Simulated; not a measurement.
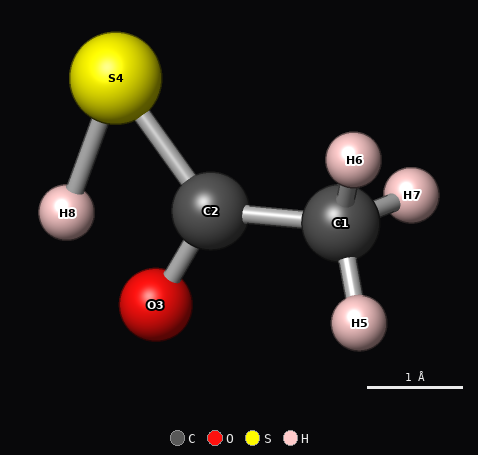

Fig. 1: The starting structure (ball-and-stick view, seen at a tilt; atoms are numbered from 1 in the order of the input).

C$_{2}$H$_{4}$OS: molecular dynamics (part 1 of 4)

C$_{2}$H$_{4}$OS, computed with RKS revPBE-D4/def2-SVPD.

It belongs to a series of runs on one base structure; here: dynamics from the highest image of the converged band. Figures and captions count atoms from 1; the log counts them from 0 in places.

## The input
```yaml
crystal:
  periodic: [false, false, false]
  atoms:
    - { symbol: C, position_ang: [0.141295, 1.019746, -0.012548] }
    - { symbol: C, position_ang: [-0.055554, -0.464244, 0.026027] }
    - { symbol: O, position_ang: [0.697634, -1.228054, 0.732848] }
    - { symbol: S, position_ang: [-1.21368, -1.402011, -0.834328] }
    - { symbol: H, position_ang: [0.62398, 1.358409, 0.921192] }
    - { symbol: H, position_ang: [-0.808815, 1.554247, -0.182613] }
    - { symbol: H, position_ang: [0.819915, 1.258737, -0.856951] }
    - { symbol: H, position_ang: [-0.112675, -2.153829, 0.150574] }
basis:
  gaussian: { orbitals: def2-SVPD }
hamiltonian:
  xc: revpbe
  dispersion: d4
md:
  timestep: 0.5
  n_steps: 200
  ensemble: nve
  temperature: 300.0
  initial_velocities: maxwell_boltzmann
  seed: 11190
```

Launch command:
```bash
dft run input.yaml --threads 2 --pin off --max-ram 3072MiB --backend cpu --events-out ev --progress --plain --runs-dir out
```

## Output
```
Engine: dft, x86_64-unknown-linux-gnu
Functional definition: revPBE
  parameter kappa = 1.245
  parameter beta = 0.06672455060314922
  exchange = pbe_x(kappa = kappa, mu = beta*pi^2/3)
  correlation = pbe_c(beta = beta)
1049 factors; their error is unknown
mean field evaluation 1: about -15002.7629 eV, gradient 6.3e1 eV
mean field evaluation 2: about -14939.7993 eV, gradient 1.7e2 eV
mean field evaluation 4: about -15011.0129 eV, gradient 1.6e1 eV
mean field evaluation 8: about -15011.5604 eV, gradient 1.8e-1 eV
mean field evaluation 16: about -15011.5140 eV, gradient 1.6e-3 eV
mean field -15011.51397882 eV, -551.6629635520 hartree, gradient 1.7e-5 eV, S^2 0.000000; 0 other end points of the search recorded, 0 dependent functions left out
the calculation of the forces begins
reference -15011.51404066 eV, -551.6629658246 hartree; 20, 20 occupied and 102, 102 virtual orbitals, 1049 factors
md step     0: t =     0.00 fs  T =   300.0 K  F+E_penalty+E_count = -15012.00867525 eV  E_kin = 0.232668 eV  conserved = -15011.77600725 eV  (30 SCF iters)
these checks for a lower state are left out or cut short: starts, cluster_reference, orbital_swaps, neighbouring_geometries, increment
1049 factors; their error is unknown
mean field -15011.51164017 eV, -551.6628776082 hartree, gradient 1.1e-5 eV, S^2 0.000000; 0 other end points of the search recorded, 0 dependent functions left out
the calculation of the forces begins
reference -15011.51170191 eV, -551.6628798772 hartree; 20, 20 occupied and 102, 102 virtual orbitals, 1049 factors
md step     1: t =     0.50 fs  T =   297.5 K  F+E_penalty+E_count = -15012.00674809 eV  E_kin = 0.230751 eV  conserved = -15011.77599663 eV  (33 SCF iters, 3 dispersion substeps)
[... from here on the SCF iterations and repeated set-up lines of each step are left out, up to the last step ...]
md step     2: t =     1.00 fs  T =   290.2 K  F+E_penalty+E_count = -15012.00101622 eV  E_kin = 0.225054 eV  conserved = -15011.77596178 eV  (33 SCF iters, 3 dispersion substeps)
md step     3: t =     1.50 fs  T =   278.7 K  F+E_penalty+E_count = -15011.99204446 eV  E_kin = 0.216136 eV  conserved = -15011.77590879 eV  (33 SCF iters, 3 dispersion substeps)
md step     4: t =     2.00 fs  T =   264.1 K  F+E_penalty+E_count = -15011.98068894 eV  E_kin = 0.204844 eV  conserved = -15011.77584490 eV  (33 SCF iters, 3 dispersion substeps)
md step     5: t =     2.50 fs  T =   247.8 K  F+E_penalty+E_count = -15011.96798092 eV  E_kin = 0.192204 eV  conserved = -15011.77577739 eV  (33 SCF iters, 3 dispersion substeps)
md step     6: t =     3.00 fs  T =   231.2 K  F+E_penalty+E_count = -15011.95501045 eV  E_kin = 0.179298 eV  conserved = -15011.77571233 eV  (33 SCF iters, 3 dispersion substeps)
md step     7: t =     3.50 fs  T =   215.6 K  F+E_penalty+E_count = -15011.94283010 eV  E_kin = 0.167177 eV  conserved = -15011.77565338 eV  (33 SCF iters, 3 dispersion substeps)
md step     8: t =     4.00 fs  T =   202.2 K  F+E_penalty+E_count = -15011.93239346 eV  E_kin = 0.156791 eV  conserved = -15011.77560205 eV  (33 SCF iters, 3 dispersion substeps)
md step     9: t =     4.50 fs  T =   192.1 K  F+E_penalty+E_count = -15011.92453196 eV  E_kin = 0.148974 eV  conserved = -15011.77555748 eV  (33 SCF iters, 3 dispersion substeps)
md step    10: t =     5.00 fs  T =   186.3 K  F+E_penalty+E_count = -15011.91996998 eV  E_kin = 0.144453 eV  conserved = -15011.77551654 eV  (33 SCF iters, 3 dispersion substeps)
md step    11: t =     5.50 fs  T =   185.5 K  F+E_penalty+E_count = -15011.91937169 eV  E_kin = 0.143897 eV  conserved = -15011.77547465 eV  (33 SCF iters, 3 dispersion substeps)
md step    12: t =     6.00 fs  T =   190.8 K  F+E_penalty+E_count = -15011.92340859 eV  E_kin = 0.147980 eV  conserved = -15011.77542877 eV  (33 SCF iters, 3 dispersion substeps)
md step    13: t =     6.50 fs  T =   203.0 K  F+E_penalty+E_count = -15011.93282406 eV  E_kin = 0.157449 eV  conserved = -15011.77537514 eV  (33 SCF iters, 3 dispersion substeps)
md step    14: t =     7.00 fs  T =   223.3 K  F+E_penalty+E_count = -15011.94848909 eV  E_kin = 0.173177 eV  conserved = -15011.77531252 eV  (33 SCF iters, 3 dispersion substeps)
md step    15: t =     7.50 fs  T =   253.0 K  F+E_penalty+E_count = -15011.97142791 eV  E_kin = 0.196186 eV  conserved = -15011.77524197 eV  (33 SCF iters, 3 dispersion substeps)
md step    16: t =     8.00 fs  T =   293.5 K  F+E_penalty+E_count = -15012.00281062 eV  E_kin = 0.227643 eV  conserved = -15011.77516748 eV  (32 SCF iters, 3 dispersion substeps)
md step    17: t =     8.50 fs  T =   346.6 K  F+E_penalty+E_count = -15012.04390562 eV  E_kin = 0.268808 eV  conserved = -15011.77509737 eV  (32 SCF iters, 3 dispersion substeps)
md step    18: t =     9.00 fs  T =   413.8 K  F+E_penalty+E_count = -15012.09596906 eV  E_kin = 0.320921 eV  conserved = -15011.77504836 eV  (29 SCF iters, 3 dispersion substeps)
md step    19: t =     9.50 fs  T =   496.4 K  F+E_penalty+E_count = -15012.16000935 eV  E_kin = 0.384955 eV  conserved = -15011.77505405 eV  (32 SCF iters, 3 dispersion substeps)
md step    20: t =    10.00 fs  T =   594.6 K  F+E_penalty+E_count = -15012.23631682 eV  E_kin = 0.461143 eV  conserved = -15011.77517387 eV  (32 SCF iters, 3 dispersion substeps)
md step    21: t =    10.50 fs  T =   706.8 K  F+E_penalty+E_count = -15012.32364089 eV  E_kin = 0.548146 eV  conserved = -15011.77549508 eV  (32 SCF iters, 3 dispersion substeps)
md step    22: t =    11.00 fs  T =   827.6 K  F+E_penalty+E_count = -15012.41798486 eV  E_kin = 0.641877 eV  conserved = -15011.77610780 eV  (32 SCF iters, 3 dispersion substeps)
md step    23: t =    11.50 fs  T =   946.9 K  F+E_penalty+E_count = -15012.51139949 eV  E_kin = 0.734380 eV  conserved = -15011.77701983 eV  (32 SCF iters, 3 dispersion substeps)
md step    24: t =    12.00 fs  T =  1049.6 K  F+E_penalty+E_count = -15012.59203022 eV  E_kin = 0.814022 eV  conserved = -15011.77800871 eV  (32 SCF iters, 3 dispersion substeps)
md step    25: t =    12.50 fs  T =  1120.4 K  F+E_penalty+E_count = -15012.64743548 eV  E_kin = 0.868899 eV  conserved = -15011.77853636 eV  (32 SCF iters, 3 dispersion substeps)
md step    26: t =    13.00 fs  T =  1152.8 K  F+E_penalty+E_count = -15012.67207298 eV  E_kin = 0.894060 eV  conserved = -15011.77801333 eV  (32 SCF iters, 3 dispersion substeps)
md step    27: t =    13.50 fs  T =  1158.2 K  F+E_penalty+E_count = -15012.67481728 eV  E_kin = 0.898261 eV  conserved = -15011.77655613 eV  (32 SCF iters, 3 dispersion substeps)
md step    28: t =    14.00 fs  T =  1161.7 K  F+E_penalty+E_count = -15012.67637142 eV  E_kin = 0.900951 eV  conserved = -15011.77542050 eV  (32 SCF iters, 3 dispersion substeps)
md step    29: t =    14.50 fs  T =  1181.3 K  F+E_penalty+E_count = -15012.69201383 eV  E_kin = 0.916156 eV  conserved = -15011.77585829 eV  (32 SCF iters, 3 dispersion substeps)
md step    30: t =    15.00 fs  T =  1209.3 K  F+E_penalty+E_count = -15012.71534937 eV  E_kin = 0.937849 eV  conserved = -15011.77750069 eV  (32 SCF iters, 3 dispersion substeps)
md step    31: t =    15.50 fs  T =  1218.0 K  F+E_penalty+E_count = -15012.72346844 eV  E_kin = 0.944623 eV  conserved = -15011.77884550 eV  (32 SCF iters, 3 dispersion substeps)
md step    32: t =    16.00 fs  T =  1184.1 K  F+E_penalty+E_count = -15012.69733428 eV  E_kin = 0.918330 eV  conserved = -15011.77900440 eV  (32 SCF iters, 3 dispersion substeps)
md step    33: t =    16.50 fs  T =  1104.3 K  F+E_penalty+E_count = -15012.63466929 eV  E_kin = 0.856484 eV  conserved = -15011.77818569 eV  (32 SCF iters, 3 dispersion substeps)
md step    34: t =    17.00 fs  T =   993.8 K  F+E_penalty+E_count = -15012.54777322 eV  E_kin = 0.770764 eV  conserved = -15011.77700878 eV  (32 SCF iters, 3 dispersion substeps)
md step    35: t =    17.50 fs  T =   875.3 K  F+E_penalty+E_count = -15012.45479683 eV  E_kin = 0.678861 eV  conserved = -15011.77593588 eV  (32 SCF iters, 3 dispersion substeps)
md step    36: t =    18.00 fs  T =   770.4 K  F+E_penalty+E_count = -15012.37266828 eV  E_kin = 0.597499 eV  conserved = -15011.77516949 eV  (33 SCF iters, 3 dispersion substeps)
md step    37: t =    18.50 fs  T =   694.9 K  F+E_penalty+E_count = -15012.31367415 eV  E_kin = 0.538914 eV  conserved = -15011.77475973 eV  (31 SCF iters, 3 dispersion substeps)
md step    38: t =    19.00 fs  T =   657.2 K  F+E_penalty+E_count = -15012.28441536 eV  E_kin = 0.509699 eV  conserved = -15011.77471595 eV  (33 SCF iters, 3 dispersion substeps)
md step    39: t =    19.50 fs  T =   658.2 K  F+E_penalty+E_count = -15012.28552840 eV  E_kin = 0.510461 eV  conserved = -15011.77506758 eV  (33 SCF iters, 3 dispersion substeps)
md step    40: t =    20.00 fs  T =   690.3 K  F+E_penalty+E_count = -15012.31126623 eV  E_kin = 0.535399 eV  conserved = -15011.77586709 eV  (33 SCF iters, 3 dispersion substeps)
md step    41: t =    20.50 fs  T =   737.3 K  F+E_penalty+E_count = -15012.34894902 eV  E_kin = 0.571825 eV  conserved = -15011.77712441 eV  (33 SCF iters, 3 dispersion substeps)
md step    42: t =    21.00 fs  T =   774.6 K  F+E_penalty+E_count = -15012.37940843 eV  E_kin = 0.600772 eV  conserved = -15011.77863609 eV  (33 SCF iters, 3 dispersion substeps)
md step    43: t =    21.50 fs  T =   775.2 K  F+E_penalty+E_count = -15012.38099003 eV  E_kin = 0.601245 eV  conserved = -15011.77974500 eV  (33 SCF iters, 3 dispersion substeps)
md step    44: t =    22.00 fs  T =   723.2 K  F+E_penalty+E_count = -15012.34025912 eV  E_kin = 0.560922 eV  conserved = -15011.77933670 eV  (33 SCF iters, 3 dispersion substeps)
md step    45: t =    22.50 fs  T =   633.5 K  F+E_penalty+E_count = -15012.26810629 eV  E_kin = 0.491350 eV  conserved = -15011.77675626 eV  (33 SCF iters, 3 dispersion substeps)
md step    46: t =    23.00 fs  T =   558.6 K  F+E_penalty+E_count = -15012.20669784 eV  E_kin = 0.433221 eV  conserved = -15011.77347713 eV  (33 SCF iters, 3 dispersion substeps)
md step    47: t =    23.50 fs  T =   558.1 K  F+E_penalty+E_count = -15012.20551601 eV  E_kin = 0.432861 eV  conserved = -15011.77265496 eV  (33 SCF iters, 3 dispersion substeps)
md step    48: t =    24.00 fs  T =   646.5 K  F+E_penalty+E_count = -15012.27661407 eV  E_kin = 0.501390 eV  conserved = -15011.77522375 eV  (33 SCF iters, 3 dispersion substeps)
md step    49: t =    24.50 fs  T =   777.9 K  F+E_penalty+E_count = -15012.38185851 eV  E_kin = 0.603338 eV  conserved = -15011.77852008 eV  (33 SCF iters, 3 dispersion substeps)
md step    50: t =    25.00 fs  T =   889.4 K  F+E_penalty+E_count = -15012.46978757 eV  E_kin = 0.689792 eV  conserved = -15011.77999508 eV  (33 SCF iters, 3 dispersion substeps)
md step    51: t =    25.50 fs  T =   946.5 K  F+E_penalty+E_count = -15012.51359338 eV  E_kin = 0.734083 eV  conserved = -15011.77950992 eV  (33 SCF iters, 3 dispersion substeps)
md step    52: t =    26.00 fs  T =   951.7 K  F+E_penalty+E_count = -15012.51627683 eV  E_kin = 0.738125 eV  conserved = -15011.77815219 eV  (32 SCF iters, 3 dispersion substeps)
md step    53: t =    26.50 fs  T =   927.4 K  F+E_penalty+E_count = -15012.49607297 eV  E_kin = 0.719263 eV  conserved = -15011.77681034 eV  (32 SCF iters, 3 dispersion substeps)
md step    54: t =    27.00 fs  T =   898.6 K  F+E_penalty+E_count = -15012.47275953 eV  E_kin = 0.696908 eV  conserved = -15011.77585141 eV  (33 SCF iters, 3 dispersion substeps)
md step    55: t =    27.50 fs  T =   884.3 K  F+E_penalty+E_count = -15012.46117220 eV  E_kin = 0.685850 eV  conserved = -15011.77532259 eV  (33 SCF iters, 3 dispersion substeps)
md step    56: t =    28.00 fs  T =   895.6 K  F+E_penalty+E_count = -15012.46975570 eV  E_kin = 0.694586 eV  conserved = -15011.77516930 eV  (31 SCF iters, 3 dispersion substeps)
md step    57: t =    28.50 fs  T =   935.7 K  F+E_penalty+E_count = -15012.50101869 eV  E_kin = 0.725671 eV  conserved = -15011.77534771 eV  (33 SCF iters, 3 dispersion substeps)
md step    58: t =    29.00 fs  T =  1000.9 K  F+E_penalty+E_count = -15012.55209218 eV  E_kin = 0.776237 eV  conserved = -15011.77585544 eV  (33 SCF iters, 3 dispersion substeps)
md step    59: t =    29.50 fs  T =  1080.7 K  F+E_penalty+E_count = -15012.61482079 eV  E_kin = 0.838111 eV  conserved = -15011.77671011 eV  (33 SCF iters, 3 dispersion substeps)
md step    60: t =    30.00 fs  T =  1157.7 K  F+E_penalty+E_count = -15012.67572205 eV  E_kin = 0.897851 eV  conserved = -15011.77787096 eV  (33 SCF iters, 3 dispersion substeps)
md step    61: t =    30.50 fs  T =  1209.4 K  F+E_penalty+E_count = -15012.71703163 eV  E_kin = 0.937932 eV  conserved = -15011.77909961 eV  (33 SCF iters, 3 dispersion substeps)
md step    62: t =    31.00 fs  T =  1213.3 K  F+E_penalty+E_count = -15012.72084945 eV  E_kin = 0.941022 eV  conserved = -15011.77982790 eV  (33 SCF iters, 3 dispersion substeps)
md step    63: t =    31.50 fs  T =  1158.7 K  F+E_penalty+E_count = -15012.67796343 eV  E_kin = 0.898677 eV  conserved = -15011.77928595 eV  (33 SCF iters, 3 dispersion substeps)
md step    64: t =    32.00 fs  T =  1059.2 K  F+E_penalty+E_count = -15012.59867814 eV  E_kin = 0.821440 eV  conserved = -15011.77723807 eV  (33 SCF iters, 3 dispersion substeps)
md step    65: t =    32.50 fs  T =   954.0 K  F+E_penalty+E_count = -15012.51476594 eV  E_kin = 0.739890 eV  conserved = -15011.77487606 eV  (33 SCF iters, 3 dispersion substeps)
md step    66: t =    33.00 fs  T =   886.0 K  F+E_penalty+E_count = -15012.46128809 eV  E_kin = 0.687113 eV  conserved = -15011.77417501 eV  (33 SCF iters, 3 dispersion substeps)
md step    67: t =    33.50 fs  T =   868.0 K  F+E_penalty+E_count = -15012.44879263 eV  E_kin = 0.673180 eV  conserved = -15011.77561234 eV  (33 SCF iters, 3 dispersion substeps)
md step    68: t =    34.00 fs  T =   875.3 K  F+E_penalty+E_count = -15012.45643390 eV  E_kin = 0.678822 eV  conserved = -15011.77761200 eV  (33 SCF iters, 3 dispersion substeps)
md step    69: t =    34.50 fs  T =   870.3 K  F+E_penalty+E_count = -15012.45353658 eV  E_kin = 0.674932 eV  conserved = -15011.77860474 eV  (33 SCF iters, 3 dispersion substeps)
md step    70: t =    35.00 fs  T =   830.8 K  F+E_penalty+E_count = -15012.42271398 eV  E_kin = 0.644350 eV  conserved = -15011.77836395 eV  (33 SCF iters, 3 dispersion substeps)
md step    71: t =    35.50 fs  T =   757.5 K  F+E_penalty+E_count = -15012.36494264 eV  E_kin = 0.587469 eV  conserved = -15011.77747382 eV  (33 SCF iters, 3 dispersion substeps)
md step    72: t =    36.00 fs  T =   664.7 K  F+E_penalty+E_count = -15012.29204012 eV  E_kin = 0.515535 eV  conserved = -15011.77650492 eV  (33 SCF iters, 3 dispersion substeps)
md step    73: t =    36.50 fs  T =   570.4 K  F+E_penalty+E_count = -15012.21815546 eV  E_kin = 0.442418 eV  conserved = -15011.77573733 eV  (33 SCF iters, 3 dispersion substeps)
md step    74: t =    37.00 fs  T =   489.7 K  F+E_penalty+E_count = -15012.15506583 eV  E_kin = 0.379830 eV  conserved = -15011.77523563 eV  (33 SCF iters, 3 dispersion substeps)
md step    75: t =    37.50 fs  T =   432.9 K  F+E_penalty+E_count = -15012.11072475 eV  E_kin = 0.335745 eV  conserved = -15011.77497973 eV  (30 SCF iters, 3 dispersion substeps)
md step    76: t =    38.00 fs  T =   405.3 K  F+E_penalty+E_count = -15012.08927177 eV  E_kin = 0.314322 eV  conserved = -15011.77494982 eV  (33 SCF iters, 3 dispersion substeps)
md step    77: t =    38.50 fs  T =   407.5 K  F+E_penalty+E_count = -15012.09121407 eV  E_kin = 0.316054 eV  conserved = -15011.77515981 eV  (33 SCF iters, 3 dispersion substeps)
md step    78: t =    39.00 fs  T =   435.2 K  F+E_penalty+E_count = -15012.11321504 eV  E_kin = 0.337561 eV  conserved = -15011.77565435 eV  (32 SCF iters, 3 dispersion substeps)
md step    79: t =    39.50 fs  T =   478.5 K  F+E_penalty+E_count = -15012.14754703 eV  E_kin = 0.371083 eV  conserved = -15011.77646372 eV  (32 SCF iters, 3 dispersion substeps)
md step    80: t =    40.00 fs  T =   521.5 K  F+E_penalty+E_count = -15012.18194090 eV  E_kin = 0.404439 eV  conserved = -15011.77750168 eV  (32 SCF iters, 3 dispersion substeps)
md step    81: t =    40.50 fs  T =   545.4 K  F+E_penalty+E_count = -15012.20137810 eV  E_kin = 0.422962 eV  conserved = -15011.77841583 eV  (32 SCF iters, 3 dispersion substeps)
md step    82: t =    41.00 fs  T =   535.5 K  F+E_penalty+E_count = -15012.19384139 eV  E_kin = 0.415310 eV  conserved = -15011.77853171 eV  (32 SCF iters, 3 dispersion substeps)
md step    83: t =    41.50 fs  T =   493.8 K  F+E_penalty+E_count = -15012.16019671 eV  E_kin = 0.382949 eV  conserved = -15011.77724794 eV  (32 SCF iters, 3 dispersion substeps)
md step    84: t =    42.00 fs  T =   447.0 K  F+E_penalty+E_count = -15012.12170845 eV  E_kin = 0.346698 eV  conserved = -15011.77501060 eV  (32 SCF iters, 3 dispersion substeps)
md step    85: t =    42.50 fs  T =   436.1 K  F+E_penalty+E_count = -15012.11188164 eV  E_kin = 0.338210 eV  conserved = -15011.77367193 eV  (32 SCF iters, 3 dispersion substeps)
md step    86: t =    43.00 fs  T =   483.8 K  F+E_penalty+E_count = -15012.14988486 eV  E_kin = 0.375207 eV  conserved = -15011.77467794 eV  (32 SCF iters, 3 dispersion substeps)
md step    87: t =    43.50 fs  T =   572.4 K  F+E_penalty+E_count = -15012.22101574 eV  E_kin = 0.443904 eV  conserved = -15011.77711130 eV  (32 SCF iters, 3 dispersion substeps)
md step    88: t =    44.00 fs  T =   658.2 K  F+E_penalty+E_count = -15012.28937455 eV  E_kin = 0.510473 eV  conserved = -15011.77890108 eV  (32 SCF iters, 3 dispersion substeps)
md step    89: t =    44.50 fs  T =   706.5 K  F+E_penalty+E_count = -15012.32702936 eV  E_kin = 0.547898 eV  conserved = -15011.77913172 eV  (32 SCF iters, 3 dispersion substeps)
md step    90: t =    45.00 fs  T =   709.4 K  F+E_penalty+E_count = -15012.32847277 eV  E_kin = 0.550217 eV  conserved = -15011.77825616 eV  (33 SCF iters, 3 dispersion substeps)
md step    91: t =    45.50 fs  T =   681.3 K  F+E_penalty+E_count = -15012.30543338 eV  E_kin = 0.528373 eV  conserved = -15011.77706067 eV  (34 SCF iters, 3 dispersion substeps)
md step    92: t =    46.00 fs  T =   644.1 K  F+E_penalty+E_count = -15012.27556135 eV  E_kin = 0.499516 eV  conserved = -15011.77604522 eV  (34 SCF iters, 3 dispersion substeps)
md step    93: t =    46.50 fs  T =   617.8 K  F+E_penalty+E_count = -15012.25450928 eV  E_kin = 0.479122 eV  conserved = -15011.77538748 eV  (33 SCF iters, 3 dispersion substeps)
md step    94: t =    47.00 fs  T =   615.8 K  F+E_penalty+E_count = -15012.25269698 eV  E_kin = 0.477598 eV  conserved = -15011.77509927 eV  (30 SCF iters, 3 dispersion substeps)
md step    95: t =    47.50 fs  T =   644.2 K  F+E_penalty+E_count = -15012.27475339 eV  E_kin = 0.499597 eV  conserved = -15011.77515630 eV  (33 SCF iters, 3 dispersion substeps)
md step    96: t =    48.00 fs  T =   701.6 K  F+E_penalty+E_count = -15012.31971831 eV  E_kin = 0.544157 eV  conserved = -15011.77556113 eV  (33 SCF iters, 3 dispersion substeps)
md step    97: t =    48.50 fs  T =   779.6 K  F+E_penalty+E_count = -15012.38101326 eV  E_kin = 0.604664 eV  conserved = -15011.77634898 eV  (33 SCF iters, 3 dispersion substeps)
md step    98: t =    49.00 fs  T =   862.1 K  F+E_penalty+E_count = -15012.44610878 eV  E_kin = 0.668576 eV  conserved = -15011.77753308 eV  (33 SCF iters, 3 dispersion substeps)
md step    99: t =    49.50 fs  T =   925.6 K  F+E_penalty+E_count = -15012.49681125 eV  E_kin = 0.717848 eV  conserved = -15011.77896365 eV  (33 SCF iters, 3 dispersion substeps)
md step   100: t =    50.00 fs  T =   944.1 K  F+E_penalty+E_count = -15012.51233786 eV  E_kin = 0.732228 eV  conserved = -15011.78011032 eV  (33 SCF iters, 3 dispersion substeps)
```

Cost: the revPBE-D4/def2-SVPD dynamics run behind this (8 atoms in its input) took 4.3 min (wall time) on 2 threads of Intel Xeon Platinum 8375C (Ice Lake), with a peak memory of 0.17 GiB. The host was shared with other jobs. The program was a development build.
